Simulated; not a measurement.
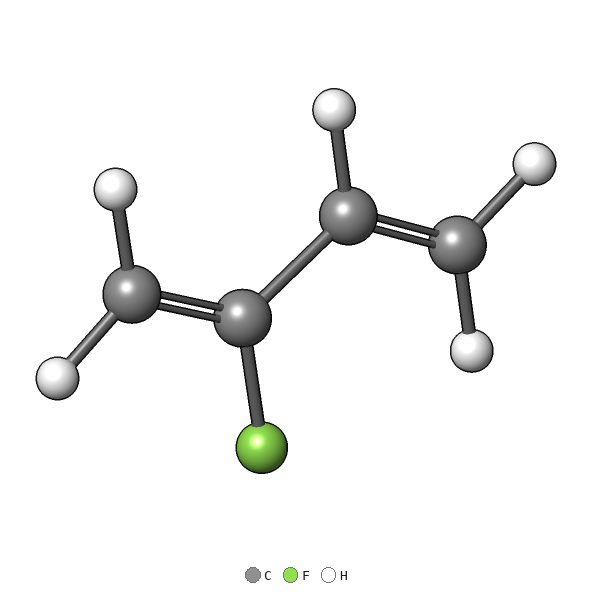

Figure made from data computed with an electronic-structure code.

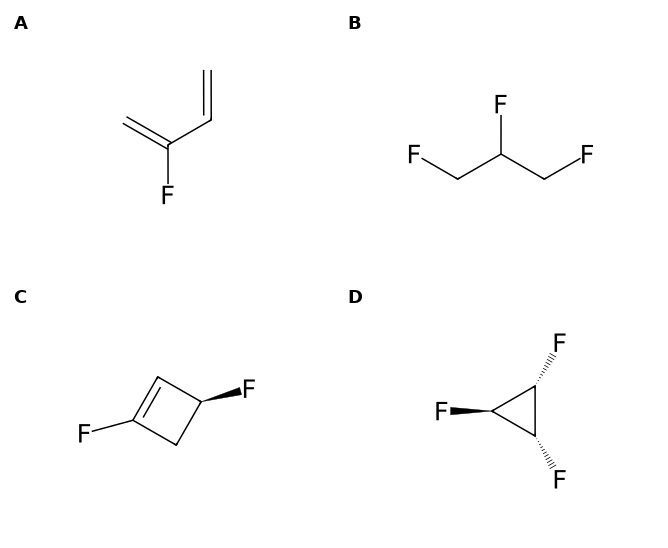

> The first picture shows one of the molecules drawn in the second. Which?

A, `C=CC(=C)F`.

Run times: 4 timed runs behind this (inputs of 9 to 11 atoms) needed 6 to 19 s of wall time each, on 4 threads of Arm Neoverse V1 or Arm Neoverse V2. The hosts were shared, and the program was a development build.
